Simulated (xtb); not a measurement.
Geometry relaxation, with input and output: SnHSClF (part 1 of 2)

SnHSClF, multiplicity 2, SMILES [F][Sn]([SH])[Cl], computed with GFN2-xTB (xtb 6.7.1).

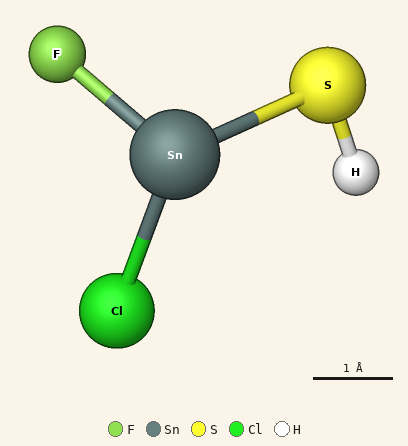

*The structure as given in the input (ball-and-stick view, seen at a tilt). Sticks mark near contacts.*

## Input file (input.xyz)
```
5

F     -1.15326000    -0.96756000     1.82845000
Sn     0.24083000    -1.01321000     0.35108000
S      1.11137000     1.45152000     0.36212000
Cl    -1.21068000    -1.07244000    -1.61182000
H      0.99750000     1.72791000    -0.90363000
```

## File xtb.inp
```
$chrg 0
$spin 1
$opt
   engine=lbfgs
$end
```

Command:
```bash
xtb --opt normal -I xtb.inp -- input.xyz > run.log 2> xtb.err
```

## Log
```
* xtb version 6.7.1
   ID    Z sym.   atoms
    1    9 F      1
    2   50 Sn     2
    3   16 S      3
    4   17 Cl     4
    5    1 H      5

           -------------------------------------------------
          |                Calculation Setup                |
           -------------------------------------------------

          program call               : xtb --opt normal -I xtb.inp -- input.xyz
          coordinate file            : input.xyz
          omp threads                :                     1

           -------------------------------------------------
          |                 G F N 2 - x T B                 |
           -------------------------------------------------

      * Hamiltonian:
        H0-scaling (s, p, d)           1.850000    2.230000    2.230000
        zeta-weighting                 0.500000
      * Dispersion:
        s8                             2.700000
        a1                             0.520000
        a2                             5.000000
        s9                             5.000000
      * Repulsion:
        kExp                           1.500000    1.000000
        rExp                           1.000000
      * Coulomb:
        alpha                          2.000000
        third order                    shell-resolved
        anisotropic                    true
        a3                             3.000000
        a5                             4.000000
        cn-shift                       1.200000
        cn-exp                         4.000000
        max-rad                        5.000000

          ...................................................
          :                      SETUP                      :
          :.................................................:
          :  # basis functions                  35          :
          :  # atomic orbitals                  32          :
          :  # shells                           12          :
          :  # electrons                        25          :
          :  max. iterations                   250          :
          :  Hamiltonian                  GFN2-xTB          :
          :  restarted?                      false          :
          :  GBSA solvation                  false          :
          :  PC potential                    false          :
          :  electronic temp.          300.0000000     K    :
          :  accuracy                    1.0000000          :
          :  -> integral cutoff          0.2500000E+02      :
          :  -> integral neglect         0.1000000E-07      :
          :  -> SCF convergence          0.1000000E-05 Eh   :
          :  -> wf. convergence          0.1000000E-03 e    :
          :  Broyden damping             0.4000000          :
          :  net charge                          0          :
          :  unpaired electrons                  1          :
          ...................................................

 iter      E             dE          RMSdq      gap      omega  full diag
   1    -13.7737000 -0.137737E+02  0.156E+01    3.16       0.0  T
   2    -13.4979176  0.275782E+00  0.247E+01    3.64       1.0  T
   3    -14.9638220 -0.146590E+01  0.145E+01    6.03       1.0  T
   4    -15.0291115 -0.652894E-01  0.128E+01    6.14       1.0  T
   5    -15.2442948 -0.215183E+00  0.510E+00    5.64       1.0  T
   6    -15.1247126  0.119582E+00  0.111E+01    4.67       1.0  T
   7    -15.0499733  0.747392E-01  0.116E+01    4.54       1.0  T
   8    -15.1005238 -0.505505E-01  0.111E+01    4.75       1.0  T
   9    -15.2595813 -0.159057E+00  0.574E+00    5.81       1.0  T
  10    -15.2534678  0.611350E-02  0.542E+00    5.87       1.0  T
  11    -15.2589201 -0.545231E-02  0.461E+00    5.82       1.0  T
  12    -15.2611057 -0.218556E-02  0.310E+00    5.82       1.0  T
  13    -15.2627025 -0.159688E-02  0.260E+00    5.81       1.0  T
  14    -15.2643988 -0.169626E-02  0.182E+00    5.80       1.0  T
  15    -15.2652413 -0.842526E-03  0.837E-01    5.82       1.0  T
  16    -15.2654538 -0.212497E-03  0.115E+00    5.80       1.0  T
  17    -15.2656088 -0.154973E-03  0.788E-01    5.80       1.0  T
  18    -15.2648464  0.762415E-03  0.157E+00    5.78       1.0  T
  19    -15.2660000 -0.115361E-02  0.212E-01    5.78       1.0  T
  20    -15.2659989  0.111440E-05  0.243E-01    5.78       1.0  T
  21    -15.2660067 -0.780845E-05  0.192E-01    5.78       1.0  T
  22    -15.2660224 -0.157273E-04  0.168E-02    5.77       2.7  T
  23    -15.2660226 -0.190864E-06  0.386E-02    5.78       1.2  T
  24    -15.2660233 -0.731631E-06  0.531E-03    5.78       8.4  T
  25    -15.2660235 -0.122190E-06  0.267E-03    5.78      16.8  T
  26    -15.2660235 -0.107056E-07  0.197E-03    5.78      22.7  T
  27    -15.2660235  0.153153E-07  0.630E-03    5.78       7.1  T
  28    -15.2660235 -0.138051E-07  0.243E-03    5.78      18.4  T
  29    -15.2660235 -0.284416E-08  0.311E-04    5.78     143.6  T
  30    -15.2660235  0.172797E-09  0.770E-04    5.78      58.1  T

   *** convergence criteria satisfied after 30 iterations ***

         #    Occupation            Energy/Eh            Energy/eV
      -------------------------------------------------------------
         1        2.0000           -1.0563702             -28.7453
       ...           ...                  ...                  ...
         7        2.0000           -0.4749014             -12.9227
         8        2.0000           -0.4730643             -12.8727
         9        2.0000           -0.4554598             -12.3937
        10        2.0000           -0.4461498             -12.1404
        11        2.0000           -0.4427117             -12.0468
        12        1.7979           -0.4250510             -11.5662
        13        1.2021           -0.4224417             -11.4952 (HOMO)
        14                         -0.2101318              -5.7180 (LUMO)
        15                         -0.1966553              -5.3513
        16                         -0.1730296              -4.7084
        17                         -0.1616837              -4.3996
        18                         -0.1163300              -3.1655
       ...                                ...                  ...
        32                          0.5814266              15.8214
      -------------------------------------------------------------
                  HL-Gap            0.2123099 Eh            5.7772 eV
             Fermi-level           -0.3700165 Eh          -10.0687 eV

 SCC (total)                   0 d,  0 h,  0 min,  0.013 sec
 SCC setup                      ...        0 min,  0.000 sec (  0.597%)
 Dispersion                     ...        0 min,  0.000 sec (  0.165%)
 classical contributions        ...        0 min,  0.000 sec (  0.093%)
 integral evaluation            ...        0 min,  0.001 sec (  7.568%)
 iterations                     ...        0 min,  0.009 sec ( 71.234%)
 molecular gradient             ...        0 min,  0.002 sec ( 19.066%)
 printout                       ...        0 min,  0.000 sec (  1.174%)

         :::::::::::::::::::::::::::::::::::::::::::::::::::::
         ::                     SUMMARY                     ::
         :::::::::::::::::::::::::::::::::::::::::::::::::::::
         :: total energy             -15.252205923688 Eh    ::
         :: gradient norm              0.025019543301 Eh/a0 ::
         :: HOMO-LUMO gap              5.777246010599 eV    ::
         ::.................................................::
         :: SCC energy               -15.266021416153 Eh    ::
         :: -> isotropic ES            0.001132066044 Eh    ::
         :: -> anisotropic ES          0.002673242113 Eh    ::
         :: -> anisotropic XC         -0.000291384064 Eh    ::
         :: -> dispersion             -0.003964425507 Eh    ::
         :: repulsion energy           0.013815492465 Eh    ::
         :: add. restraining           0.000000000000 Eh    ::
         :: total charge               0.000000000000 e     ::
         :::::::::::::::::::::::::::::::::::::::::::::::::::::

      -----------------------------------------------------------
     |                       L-ANC optimizer                     |
      -----------------------------------------------------------
          low memory version by Sebastian Ehlert

          ...................................................
          :                      SETUP                      :
          :.................................................:
          :   energy convergence        0.5000000E-05 Eh    :
          :   grad. convergence         0.1000000E-02 Eh/a0 :
          :   optimization log               true           :
          :   writing optlog all                1     steps :
          :   Hessian reset                    20     steps :
          :   maximium step len.        1.0000000     a0    :
          :   LBFGS images                     20           :
          ...................................................
 * calculating model hessian...
Using Lindh-Hessian (1995)
 Shifting diagonal of input Hessian by    1.0036689598346129E-002
 Lowest  eigenvalues of input Hessian
    0.010000    0.000000    0.000000    0.000000    0.000000    0.000000
    0.000000    0.010588    0.010965    0.011607    0.012946    0.036847
    0.066302    0.340966    0.933024
 Highest eigenvalues
    0.011607    0.012946    0.036847    0.066302    0.340966    0.933024

........................................................................
.............................. CYCLE    1 ..............................
........................................................................

 iter      E             dE          RMSdq      gap      omega  full diag
   1    -15.2647028 -0.152647E+02  0.200E+00    5.64       0.0  T
   2    -15.2645856  0.117167E-03  0.147E+00    5.69       1.0  T
   3    -15.2622969  0.228868E-02  0.190E+00    5.65       1.0  T
   4    -15.2646494 -0.235245E-02  0.729E-01    5.63       1.0  T
   5    -15.2643341  0.315298E-03  0.884E-01    5.71       1.0  T
   6    -15.2649803 -0.646194E-03  0.467E-01    5.67       1.0  T
   7    -15.2651481 -0.167869E-03  0.226E-01    5.68       1.0  T
   8    -15.2651001  0.480484E-04  0.333E-01    5.67       1.0  T
   9    -15.2649990  0.101031E-03  0.719E-01    5.67       1.0  T
  10    -15.2651354 -0.136342E-03  0.279E-01    5.67       1.0  T
  11    -15.2651656 -0.301859E-04  0.895E-02    5.67       1.0  T
  12    -15.2651685 -0.292650E-05  0.934E-03    5.67       4.8  T
  13    -15.2651685 -0.143154E-07  0.872E-03    5.67       5.1  T
  14    -15.2651685 -0.344995E-07  0.806E-04    5.67      55.5  T
  15    -15.2651685 -0.221462E-09  0.680E-04    5.67      65.8  T
     SCC iter.                  ...        0 min,  0.005 sec
     gradient                   ...        0 min,  0.002 sec
 * total energy  :   -15.2526728 Eh     change       -0.4669137E-03 Eh
   gradient norm :     0.0175691 Eh/a0  converged?    E=F G=F D=F
   step length   :     0.1927625 a0

........................................................................
.............................. CYCLE    2 ..............................
........................................................................

 iter      E             dE          RMSdq      gap      omega  full diag
   1    -15.2625548 -0.152626E+02  0.167E+00    5.68       0.0  T
   2    -15.2555774  0.697739E-02  0.265E+00    5.65       1.0  T
   3    -15.2644513 -0.887383E-02  0.776E-01    5.65       1.0  T
   4    -15.2642289  0.222343E-03  0.949E-01    5.67       1.0  T
   5    -15.2612586  0.297033E-02  0.247E+00    5.62       1.0  T
   6    -15.2629943 -0.173572E-02  0.184E+00    5.67       1.0  T
   7    -15.2642591 -0.126483E-02  0.924E-01    5.66       1.0  T
   8    -15.2642390  0.201809E-04  0.895E-01    5.67       1.0  T
   9    -15.2645049 -0.265929E-03  0.342E-01    5.67       1.0  T
  10    -15.2645553 -0.504413E-04  0.600E-02    5.67       1.0  T
  11    -15.2645570 -0.163758E-05  0.113E-02    5.67       4.0  T
  12    -15.2645567  0.254159E-06  0.310E-02    5.67       1.4  T
  13    -15.2645568 -0.470135E-07  0.291E-02    5.67       1.5  T
  14    -15.2645571 -0.317087E-06  0.108E-02    5.67       4.1  T
  15    -15.2645571 -0.390220E-07  0.292E-03    5.67      15.3  T
  16    -15.2645571 -0.370911E-08  0.337E-04    5.67     132.8  T
  17    -15.2645571 -0.303793E-10  0.872E-05    5.67     512.9  T
     SCC iter.                  ...        0 min,  0.005 sec
     gradient                   ...        0 min,  0.002 sec
 * total energy  :   -15.2534263 Eh     change       -0.7534660E-03 Eh
   gradient norm :     0.0029980 Eh/a0  converged?    E=F G=F D=F
   step length   :     0.1183049 a0

........................................................................
.............................. CYCLE    3 ..............................
........................................................................

 iter      E             dE          RMSdq      gap      omega  full diag
   1    -15.2641004 -0.152641E+02  0.142E+00    5.71       0.0  T
   2    -15.2555951  0.850525E-02  0.359E+00    5.69       1.0  T
   3    -15.2639951 -0.840001E-02  0.110E+00    5.72       1.0  T
   4    -15.2644231 -0.428004E-03  0.465E-01    5.70       1.0  T
   5    -15.2647337 -0.310522E-03  0.906E-02    5.72       1.0  T
   6    -15.2647224  0.112755E-04  0.108E-01    5.71       1.0  T
   7    -15.2647378 -0.154199E-04  0.361E-02    5.72       1.2  T
   8    -15.2647376  0.157848E-06  0.236E-02    5.72       1.9  T
   9    -15.2647383 -0.668493E-06  0.519E-03    5.72       8.6  T
  10    -15.2647383 -0.197838E-07  0.292E-03    5.72      15.3  T
  11    -15.2647383 -0.570609E-08  0.141E-03    5.72      31.7  T
  12    -15.2647383 -0.173365E-08  0.152E-03    5.72      29.5  T
  13    -15.2647383 -0.492998E-09  0.899E-04    5.72      49.8  T
  14    -15.2647383 -0.710308E-09  0.222E-04    5.72     201.4  T
     SCC iter.                  ...        0 min,  0.004 sec
     gradient                   ...        0 min,  0.002 sec
 * total energy  :   -15.2534857 Eh     change       -0.5941075E-04 Eh
   gradient norm :     0.0021686 Eh/a0  converged?    E=F G=F D=F
   step length   :     0.0977363 a0

........................................................................
.............................. CYCLE    4 ..............................
........................................................................

 iter      E             dE          RMSdq      gap      omega  full diag
   1    -15.2642463 -0.152642E+02  0.871E-01    5.71       0.0  T
   2    -15.2624820  0.176427E-02  0.143E+00    5.70       1.0  T
   3    -15.2641312 -0.164923E-02  0.628E-01    5.70       1.0  T
   4    -15.2642804 -0.149209E-03  0.522E-01    5.71       1.0  T
   5    -15.2644105 -0.130066E-03  0.294E-01    5.70       1.0  T
   6    -15.2644893 -0.788025E-04  0.167E-01    5.71       1.0  T
   7    -15.2644948 -0.550109E-05  0.106E-01    5.71       1.0  T
   8    -15.2644962 -0.135529E-05  0.709E-02    5.71       1.0  T
   9    -15.2644988 -0.266168E-05  0.519E-03    5.71       8.6  T
  10    -15.2644988  0.543361E-09  0.383E-03    5.71      11.7  T
  11    -15.2644988  0.115760E-08  0.425E-03    5.71      10.5  T
  12    -15.2644988 -0.743665E-08  0.382E-04    5.71     117.0  T
  13    -15.2644988  0.169898E-09  0.998E-04    5.71      44.8  T
     SCC iter.                  ...        0 min,  0.004 sec
     gradient                   ...        0 min,  0.002 sec
 * total energy  :   -15.2535181 Eh     change       -0.3235472E-04 Eh
   gradient norm :     0.0008076 Eh/a0  converged?    E=F G=T D=F
   step length   :     0.0434960 a0

........................................................................
.............................. CYCLE    5 ..............................
........................................................................
```

Timing: the xtb run behind this (5 atoms in its input) took 0.09 s of wall time on one thread of Intel Xeon at 2.7 GHz. The host was shared with other jobs.
